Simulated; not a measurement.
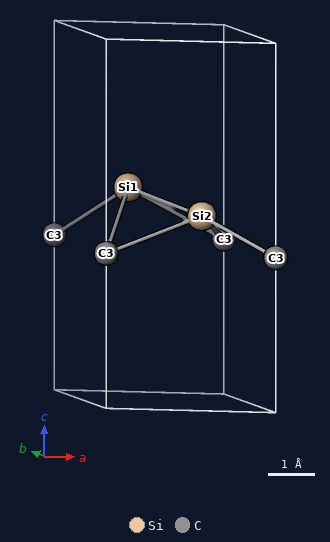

The structure as given in the input (ball-and-stick view of the cell of the calculation, with the vacuum cut short, seen slightly off an axis; atoms are numbered from 1 in the order of the input). An atom can appear more than once, as a periodic image.

Geometry relaxation of Si$_{2}$C (part 1 of 3)

The run: geometry relaxation of Si$_{2}$C (slab, 3 atoms in the cell). Method and program: DFT PBE+D3(BJ), scalar-relativistic, plane waves, PAW, PAW set soft_1, spin-polarised.

The input holds or restrains some coordinates. Forces given for the steps count only the free coordinates. Figures and captions count atoms from 1; the log counts them from 0 in places.

The input:
```yaml
crystal:
  lattice:
    - [3.847525477, 0.0, 0.0]
    - [-1.9237627385, 3.3320548047, 0.0]
    - [0.0, 0.0, 15.9707979058]
  atoms:
    - { symbol: Si, position: [0.3333333333, 0.6666666667, 0.2799357886] }
    - { symbol: Si, position: [0.6666666667, 0.3333333333, 0.250457117] }
    - { symbol: C, position: [1.0, 1.0, 0.2031614134], spin: 2.0 }
basis:
  ecutwfc: 420
kpoints:
  mp_grid: { grid: [9, 9, 1] }
hamiltonian:
  xc: pbe
  pseudopotentials: { kind: paw, paw: { folder: soft_1 } }
  dispersion: d3bj
scf:
  occupations: { method: gaussian, width: 0.1 }
output:
  forces: true
  eigenvalues: true
  populations: true
magnetization:
  spin_polarized: true
relax:
  adjacent_minimum: "off"
  f_tol: 0.025
  max_steps: 16
  constraints: [{ sites: [0, 1] }, { sites: [2], fix: xy }]
efield:
  axis: 3
  dipole_correction: true
  ramp_width: 0.04
```

Run as:
```bash
dft run input.yaml --threads 1 --pin off --max-ram 3072MiB --backend cpu --events-out ev --progress --plain --runs-dir out
```

The program's output:
```
Engine: dft, x86_64-unknown-linux-gnu
Pseudopotentials: kind: paw
Pseudopotential: Si, paw, valence charge 4, recommended cutoff 420 eV (normal), [file]
Pseudopotential: C, paw, valence charge 4, recommended cutoff 420 eV (normal), [file]
Functional definition: PBE
  parameter kappa = 0.804
  parameter beta = 0.06672455060314922
  exchange = pbe_x(kappa = kappa, mu = beta*pi^2/3)
  correlation = pbe_c(beta = beta)
Crystal: 3 atoms, lattice volume = 204.748 Å³
Basis set: ecut = 420 eV, 4001 PW (Γ), exchange–correlation on 54×54×216 points (8 copies of the dense FFT grid, shifted against one another)
Bands: 11, of which v1, the nominal top of the filled ones, is band 6 counted from 1 (5 counted from 0)
Symmetry: 6 space group operations
k-points: 12 of 81 (time reversal used)
Non-local potential: Si, projectors of the file, l = 0: 2, l = 1: 2, l = 2: 1
Non-local potential: C, projectors of the file, l = 0: 2, l = 1: 2, l = 2: 1
PAW form: soft (Blöchl's): semilocal exchange-correlation on the pseudo side does not see the compensation charge
PAW one-centre angular grid: Si, 110 points (default); XC on 64 Gauss nodes
PAW one-centre angular grid: C, 110 points (default); XC on 64 Gauss nodes
Initial density: superposition of atomic densities (neutral atoms: chi_scale 0, normalization atom)
Starting moments: Σ|m| = 2 μB on 1 of 3 sites
Initial wavefunctions: pseudopotential atomic-orbital guess
Functional: x = pbe(κ = 0.804, μ = 0.2195149727645171), c = pbe(β = 0.06672455060314922)
SCF iter   1: F=—  HF=-1517.091322 eV  |F-HF|=—  |Δ(HF+E_count)|=         —  Δρ=2.00e-2 (↑1.11e-2 ↓2.00e-2)  dr2=2.16e0  dr2_m=2.27e-1  M=1.085 μB ∫|m|=1.194 μB  β_m=0.30  ethr=3.10e-3  p=-0.000 e·Å  D=-6.25e-8 V/Å  ΔV_dip=0.00 eV  dr2_dipole=9.93e-2  V_vac-E_F(+/−)=6.73/6.73 eV  ⟨swp⟩=8.8  Hψ=2602  notcnv=0
efield: sawtooth ramp at fractional position 0.7215 (placed from the atoms, in the widest stretch of the axis that holds none; the zero of the levels goes with the place), width 0.0400; the density the first Hamiltonian is built on has a dipole p = -0.000 e·Å; the dipole correction subtracts the counter field D = -6.25e-8 V/Å, which shifts the + side's vacuum level by +0.00 eV against the − side's; the planar-averaged density in the ramp window peaks in size at 1.5e-7 e/Å³
preconditioner: auto → LDOS  [metal: Δε(μ)=0.085 eV  Ē_g=9.082 eV  σ=0.100 eV  W_gap=0.45  n_scr=8 (ndim 8)  ℏωp=9.0 eV  f_vac=0.637  D(μ)=1.42/eV (n_scr^D=4)]
spin=Collinear: LDOS preconditioning applied to the charge; magnetization (m = ρ↑ − ρ↓) channel mixes plain (no charge-response kernel on spin).
SCF iter   2: F=—  HF=-1516.976467 eV  |F-HF|=—  |Δ(HF+E_count)|=   1.15e-1  Δρ=1.54e-2 (↑7.76e-3 ↓1.54e-2)  dr2=1.06e0  dr2_m=1.55e-1  M=0.973 μB ∫|m|=1.076 μB  β_m=0.30  ethr=3.10e-3  p=0.025 e·Å  D=2.23e-2 V/Å  ΔV_dip=-0.36 eV  dr2_dipole=5.67e-2  V_vac-E_F(+/−)=6.03/6.39 eV  ⟨swp⟩=2.5  Hψ=607  notcnv=0  defer=15  κ⁻¹=1.0e0(r=1)
preconditioner: auto → none  [insulator: Δε(μ)=0.147 eV  Ē_g=8.964 eV  σ=0.100 eV  W_gap=0.62  n_scr=8 (ndim 8)  ℏωp=9.0 eV  f_vac=0.646  D(μ)=1.03/eV (n_scr^D=4)  ε∞_Penn≈2.0]
SCF iter   3: F=—  HF=-1516.853836 eV  |F-HF|=—  |Δ(HF+E_count)|=   1.23e-1  Δρ=1.00e-2 (↑1.00e-2 ↓7.06e-3)  dr2=1.42e-1  dr2_m=1.28e-1  M=0.884 μB ∫|m|=0.981 μB  β_m=0.30  ethr=3.10e-3  p=0.113 e·Å  D=9.99e-2 V/Å  ΔV_dip=-1.60 eV  dr2_dipole=2.74e-2  V_vac-E_F(+/−)=4.06/5.66 eV  ⟨swp⟩=3.8  Hψ=756  notcnv=0  defer=14  κ⁻¹=2.0e-2(r=2)
SCF iter   4: F=—  HF=-1516.903162 eV  |F-HF|=—  |Δ(HF+E_count)|=   4.93e-2  Δρ=6.69e-3 (↑6.61e-3 ↓6.69e-3)  dr2=1.40e-2  dr2_m=7.91e-2  M=0.852 μB ∫|m|=0.937 μB  β_m=0.30  ethr=1.19e-3  p=0.073 e·Å  D=6.45e-2 V/Å  ΔV_dip=-1.03 eV  dr2_dipole=1.60e-4  V_vac-E_F(+/−)=4.49/5.52 eV  ⟨swp⟩=2.7  Hψ=512  notcnv=0  defer=13  κ⁻¹=2.7e-3(r=3)
SCF iter   5: F=—  HF=-1516.949441 eV  |F-HF|=—  |Δ(HF+E_count)|=   4.63e-2  Δρ=5.41e-3 (↑5.41e-3 ↓5.33e-3)  dr2=2.81e-3  dr2_m=5.32e-2  M=0.813 μB ∫|m|=0.889 μB  β_m=0.30  ethr=1.16e-4  p=0.071 e·Å  D=6.25e-2 V/Å  ΔV_dip=-1.00 eV  dr2_dipole=3.40e-5  V_vac-E_F(+/−)=4.46/5.46 eV  ⟨swp⟩=2.7  Hψ=478  notcnv=0  defer=12  κ⁻¹=5.5e-4(r=4)
SCF iter   6: F=—  HF=-1516.978792 eV  |F-HF|=—  |Δ(HF+E_count)|=   2.94e-2  Δρ=4.65e-3 (↑4.65e-3 ↓4.44e-3)  dr2=3.95e-4  dr2_m=3.87e-2  M=0.754 μB ∫|m|=0.835 μB  β_m=0.30  ethr=2.34e-5  p=0.071 e·Å  D=6.28e-2 V/Å  ΔV_dip=-1.00 eV  dr2_dipole=1.43e-6  V_vac-E_F(+/−)=4.40/5.40 eV  ⟨swp⟩=2.1  Hψ=473  notcnv=0  defer=12  κ⁻¹=3.5e-5(r=5)
SCF iter   7: F=—  HF=-1516.998027 eV  |F-HF|=—  |Δ(HF+E_count)|=   1.92e-2  Δρ=3.97e-3 (↑3.97e-3 ↓3.97e-3)  dr2=4.84e-4  dr2_m=2.95e-2  M=0.692 μB ∫|m|=0.785 μB  β_m=0.30  ethr=3.29e-6  p=0.070 e·Å  D=6.22e-2 V/Å  ΔV_dip=-0.99 eV  dr2_dipole=2.99e-5  V_vac-E_F(+/−)=4.43/5.42 eV  ⟨swp⟩=3.2  Hψ=519  notcnv=0  defer=12  κ⁻¹=4.2e-6(r=6)
SCF iter   8: F=—  HF=-1517.012906 eV  |F-HF|=—  |Δ(HF+E_count)|=   1.49e-2  Δρ=3.65e-3 (↑3.65e-3 ↓3.65e-3)  dr2=2.62e-3  dr2_m=2.45e-2  M=0.619 μB ∫|m|=0.734 μB  β_m=1.01  ethr=3.29e-6  p=0.070 e·Å  D=6.18e-2 V/Å  ΔV_dip=-0.99 eV  dr2_dipole=1.12e-4  V_vac-E_F(+/−)=4.44/5.42 eV  ⟨swp⟩=2.2  Hψ=453  notcnv=0  defer=12
Mixer restart at iter 8: flushing history
spin-set hold released at iteration 8 (site moments contracting): the magnetisation degrees of freedom join the quasi-Newton model from the next iteration; the mixer history was flushed
SCF iter   9: F=—  HF=-1517.045462 eV  |F-HF|=—  |Δ(HF+E_count)|=   3.26e-2  Δρ=2.61e-3 (↑2.61e-3 ↓2.21e-3)  dr2=5.53e-3  dr2_m=9.77e-3  M=0.445 μB ∫|m|=0.601 μB  β_m=1.13  ethr=3.29e-6  p=0.075 e·Å  D=6.61e-2 V/Å  ΔV_dip=-1.05 eV  dr2_dipole=7.26e-5  V_vac-E_F(+/−)=4.46/5.52 eV  ⟨swp⟩=3.2  Hψ=580  notcnv=0  defer=12  κ⁻¹=1.0e0(r=1)
density mixer auto → broyden: no gap read (density of states about μ 1.00 of a free-electron gas's, 8 screened modes)
SCF iter  10: F=—  HF=-1517.058952 eV  |F-HF|=—  |Δ(HF+E_count)|=   1.35e-2  Δρ=1.16e-3 (↑9.29e-4 ↓1.16e-3)  dr2=5.10e-3  dr2_m=1.10e-3  M=0.357 μB ∫|m|=0.498 μB  β_m=1.20  ethr=3.29e-6  p=0.070 e·Å  D=6.16e-2 V/Å  ΔV_dip=-0.98 eV  dr2_dipole=5.32e-4  V_vac-E_F(+/−)=4.62/5.61 eV  ⟨swp⟩=3.2  Hψ=606  notcnv=0  defer=12  κ⁻¹=6.9e-1(r=2)
SCF iter  11: F=—  HF=-1517.060891 eV  |F-HF|=—  |Δ(HF+E_count)|=   1.94e-3  Δρ=5.46e-4 (↑5.02e-4 ↓5.46e-4)  dr2=2.45e-3  dr2_m=1.37e-4  M=0.348 μB ∫|m|=0.453 μB  β_m=1.20  ethr=3.29e-6  p=0.078 e·Å  D=6.90e-2 V/Å  ΔV_dip=-1.10 eV  dr2_dipole=1.94e-4  V_vac-E_F(+/−)=4.61/5.71 eV  ⟨swp⟩=3.5  Hψ=567  notcnv=0  defer=12  κ⁻¹=1.5e-1(r=3)
SCF iter  12: F=—  HF=-1517.062104 eV  |F-HF|=—  |Δ(HF+E_count)|=   1.21e-3  Δρ=4.94e-4 (↑4.94e-4 ↓4.94e-4)  dr2=4.36e-4  dr2_m=3.46e-4  M=0.354 μB ∫|m|=0.459 μB  β_m=1.20  ethr=3.29e-6  p=0.076 e·Å  D=6.69e-2 V/Å  ΔV_dip=-1.07 eV  dr2_dipole=2.11e-5  V_vac-E_F(+/−)=4.61/5.68 eV  ⟨swp⟩=2.5  Hψ=451  notcnv=0  defer=12  κ⁻¹=2.0e-2(r=4)
SCF iter  13: F=—  HF=-1517.063163 eV  |F-HF|=—  |Δ(HF+E_count)|=   1.06e-3  Δρ=9.98e-5 (↑8.93e-5 ↓9.98e-5)  dr2=4.04e-5  dr2_m=8.17e-6  M=0.348 μB ∫|m|=0.438 μB  β_m=1.20  ethr=3.29e-6  p=0.077 e·Å  D=6.84e-2 V/Å  ΔV_dip=-1.09 eV  dr2_dipole=8.60e-9  V_vac-E_F(+/−)=4.63/5.73 eV  ⟨swp⟩=2.0  Hψ=404  notcnv=0  defer=12  κ⁻¹=3.3e-3(r=5)
SCF iter  14: F=—  HF=-1517.063512 eV  |F-HF|=—  |Δ(HF+E_count)|=   3.50e-4  Δρ=5.01e-5 (↑5.01e-5 ↓4.35e-5)  dr2=7.62e-6  dr2_m=1.71e-6  M=0.349 μB ∫|m|=0.439 μB  β_m=1.20  ethr=1.30e-7  p=0.078 e·Å  D=6.85e-2 V/Å  ΔV_dip=-1.09 eV  dr2_dipole=1.02e-7  V_vac-E_F(+/−)=4.63/5.72 eV  ⟨swp⟩=10.8  Hψ=2019  notcnv=0  κ⁻¹=4.8e-4(r=6)
SCF iter  15: F=—  HF=-1517.063615 eV  |F-HF|=—  |Δ(HF+E_count)|=   1.03e-4  Δρ=2.10e-5 (↑1.93e-5 ↓2.10e-5)  dr2=1.16e-6  dr2_m=3.92e-7  M=0.348 μB ∫|m|=0.437 μB  β_m=1.20  ethr=6.35e-8  p=0.078 e·Å  D=6.85e-2 V/Å  ΔV_dip=-1.09 eV  dr2_dipole=8.74e-9  V_vac-E_F(+/−)=4.63/5.72 eV  ⟨swp⟩=7.8  Hψ=1472  notcnv=0  κ⁻¹=2.9e-5(r=7)
SCF iter  16: F=—  HF=-1517.063630 eV  |F-HF|=—  |Δ(HF+E_count)|=   1.53e-5  Δρ=8.47e-6 (↑8.47e-6 ↓5.84e-6)  dr2=1.21e-7  dr2_m=4.87e-8  M=0.348 μB ∫|m|=0.437 μB  β_m=1.20  ethr=9.64e-9  p=0.077 e·Å  D=6.84e-2 V/Å  ΔV_dip=-1.09 eV  dr2_dipole=2.78e-11  V_vac-E_F(+/−)=4.63/5.72 eV  ⟨swp⟩=5.8  Hψ=1227  notcnv=0  κ⁻¹=5.6e-6(r=8)
SCF iter  17: F=-1517.063634 eV  HF=-1517.063633 eV  |F-HF|=2.12e-7  |Δ(HF+E_count)|=   2.87e-6  Δρ=2.02e-6 (↑2.02e-6 ↓1.76e-6)  dr2=1.32e-8  dr2_m=5.15e-10  M=0.348 μB ∫|m|=0.437 μB  ethr=1.00e-9  p=0.077 e·Å  D=6.84e-2 V/Å  ΔV_dip=-1.09 eV  dr2_dipole=1.12e-10  V_vac-E_F(+/−)=4.63/5.72 eV  ⟨swp⟩=4.7  Hψ=1068  notcnv=0
SCF 1 converged in 17 iterations: F = -1517.063634 eV  dr2 = 1.32e-8
  greatest PAW one-centre occupation: 0.724 electrons in one spin orbital (limit 2), on the C atom at site 2 (counted from 0), in its partial waves of l = 0
relax step   1: F+E_penalty+E_count = -1517.06363353 eV  Δ(F+E_penalty+E_count) = +0.000e0 eV  max|allowed force component| = 5.409e-1 eV/Å  Δτ_max = 0.0000 Å  (17 SCF iters, dr2 threshold 1.56e-5 eV, accepted)
Initial density: handed on by an earlier stage of this run
Starting moments: Σ|m| = 2 μB on 1 of 3 sites; this step starts from the density that it was given
Initial wavefunctions: those handed on with the density
iter 1 solved again at ethr=3.77e-4 eV; its pass at ethr=3.10e-3 eV (dr2=4.52e-2 eV) is discarded
SCF iter   1: F=—  HF=-1517.096918 eV  |F-HF|=—  |Δ(HF+E_count)|=         —  Δρ=3.89e-3 (↑3.08e-3 ↓3.89e-3)  dr2=4.57e-2  dr2_m=1.53e-2  M=0.352 μB ∫|m|=0.419 μB  β_m=1.20  ethr=3.77e-4  p=0.077 e·Å  D=6.84e-2 V/Å  ΔV_dip=-1.09 eV  dr2_dipole=3.53e-5  V_vac-E_F(+/−)=4.67/5.77 eV  ⟨swp⟩=1.5  Hψ=1614  notcnv=0  defer=14
efield: sawtooth ramp at fractional position 0.7215 (handed on by an earlier solve), width 0.0400; the density the first Hamiltonian is built on has a dipole p = 0.077 e·Å; the dipole correction subtracts the counter field D = 6.84e-2 V/Å, which shifts the + side's vacuum level by -1.09 eV against the − side's; the planar-averaged density in the ramp window peaks in size at 1.9e-7 e/Å³
preconditioner: auto → none  [insulator: Δε(μ)=0.115 eV  Ē_g=8.812 eV  σ=0.100 eV  W_gap=0.58  n_scr=8 (ndim 8)  ℏωp=9.0 eV  f_vac=0.667  D(μ)=1.83/eV (n_scr^D=6)  ε∞_Penn≈2.0]
SCF iter   2: F=—  HF=-1517.122846 eV  |F-HF|=—  |Δ(HF+E_count)|=   2.59e-2  Δρ=1.51e-3 (↑9.77e-4 ↓1.51e-3)  dr2=2.05e-2  dr2_m=1.41e-3  M=0.406 μB ∫|m|=0.454 μB  β_m=0.31  ethr=3.77e-4  p=0.080 e·Å  D=7.08e-2 V/Å  ΔV_dip=-1.13 eV  dr2_dipole=3.54e-3  V_vac-E_F(+/−)=4.54/5.68 eV  ⟨swp⟩=2.2  Hψ=482  notcnv=0  defer=14
preconditioner: auto → LDOS  [metal: Δε(μ)=0.054 eV  Ē_g=8.788 eV  σ=0.100 eV  W_gap=0.28  n_scr=8 (ndim 8)  ℏωp=9.0 eV  f_vac=0.668  D(μ)=1.87/eV (n_scr^D=6)]
spin=Collinear: LDOS preconditioning applied to the charge; magnetization (m = ρ↑ − ρ↓) channel mixes plain (no charge-response kernel on spin).
density mixer auto → msr1: a metal under ldos (density of states about μ 1.13 of a free-electron gas's, 8 screened modes)
SCF iter   3: F=—  HF=-1517.120961 eV  |F-HF|=—  |Δ(HF+E_count)|=   1.88e-3  Δρ=1.21e-3 (↑8.86e-4 ↓1.21e-3)  dr2=8.34e-3  dr2_m=1.39e-3  M=0.412 μB ∫|m|=0.460 μB  β_m=0.65  ethr=1.71e-4  p=0.077 e·Å  D=6.83e-2 V/Å  ΔV_dip=-1.09 eV  dr2_dipole=1.58e-3  V_vac-E_F(+/−)=4.57/5.66 eV  ⟨swp⟩=1.2  Hψ=256  notcnv=0  defer=14
SCF iter   4: F=—  HF=-1517.122582 eV  |F-HF|=—  |Δ(HF+E_count)|=   1.62e-3  Δρ=5.02e-4 (↑3.42e-4 ↓5.02e-4)  dr2=3.78e-4  dr2_m=3.21e-4  M=0.446 μB ∫|m|=0.495 μB  β_m=0.79  ethr=6.95e-5  p=0.069 e·Å  D=6.13e-2 V/Å  ΔV_dip=-0.98 eV  dr2_dipole=9.54e-5  V_vac-E_F(+/−)=4.62/5.60 eV  ⟨swp⟩=2.5  Hψ=370  notcnv=0  defer=14
SCF iter   5: F=—  HF=-1517.123321 eV  |F-HF|=—  |Δ(HF+E_count)|=   7.39e-4  Δρ=1.49e-4 (↑1.47e-4 ↓1.49e-4)  dr2=1.69e-5  dr2_m=3.73e-5  M=0.463 μB ∫|m|=0.518 μB  β_m=0.90  ethr=3.15e-6  p=0.065 e·Å  D=5.77e-2 V/Å  ΔV_dip=-0.92 eV  dr2_dipole=2.20e-6  V_vac-E_F(+/−)=4.65/5.57 eV  ⟨swp⟩=2.5  Hψ=470  notcnv=0  defer=14
iter 6 did not close the SCF: its close was put off for a magnetic moment that had not settled (scf_convergence_deferred on its scf_iter line)
SCF iter   6: F=-1517.123407 eV  HF=-1517.123405 eV  |F-HF|=1.85e-6  |Δ(HF+E_count)|=   8.38e-5  Δρ=5.65e-5 (↑5.65e-5 ↓4.56e-5)  dr2=7.38e-6  dr2_m=4.22e-6  M=0.467 μB ∫|m|=0.527 μB  β_m=0.95  ethr=1.41e-7  p=0.064 e·Å  D=5.63e-2 V/Å  ΔV_dip=-0.90 eV  dr2_dipole=6.80e-7  V_vac-E_F(+/−)=4.66/5.56 eV  ⟨swp⟩=12.9  Hψ=1936  notcnv=0
iter 7 did not close the SCF: its close was put off for a magnetic moment that had not settled (scf_convergence_deferred on its scf_iter line)
SCF iter   7: F=-1517.123415 eV  HF=-1517.123416 eV  |F-HF|=3.92e-7  |Δ(HF+E_count)|=   1.06e-5  Δρ=2.51e-5 (↑2.09e-5 ↓2.51e-5)  dr2=2.08e-6  dr2_m=7.72e-7  M=0.469 μB ∫|m|=0.530 μB  β_m=0.95  ethr=6.15e-8  p=0.064 e·Å  D=5.63e-2 V/Å  ΔV_dip=-0.90 eV  dr2_dipole=1.94e-7  V_vac-E_F(+/−)=4.66/5.55 eV  ⟨swp⟩=6.5  Hψ=1504  notcnv=0
SCF iter   8: F=-1517.123417 eV  HF=-1517.123417 eV  |F-HF|=7.47e-8  |Δ(HF+E_count)|=   1.58e-6  Δρ=5.81e-6 (↑5.81e-6 ↓4.73e-6)  dr2=6.79e-8  dr2_m=4.18e-8  M=0.469 μB ∫|m|=0.531 μB  ethr=1.73e-8  p=0.064 e·Å  D=5.62e-2 V/Å  ΔV_dip=-0.90 eV  dr2_dipole=3.77e-9  V_vac-E_F(+/−)=4.66/5.55 eV  ⟨swp⟩=4.8  Hψ=1238  notcnv=0
SCF 2 converged in 8 iterations: F = -1517.123417 eV  dr2 = 6.79e-8
[... from here on the iterations of each SCF are left out, up to the last one ...]
```

Run time: the PBE+D3(BJ) relaxation behind this (3 atoms in its input) needed 40 s of wall time on one thread of Intel Xeon Platinum 8488C (Sapphire Rapids), with a peak memory of 0.42 GiB. The host was shared with other jobs. The program was a development build.
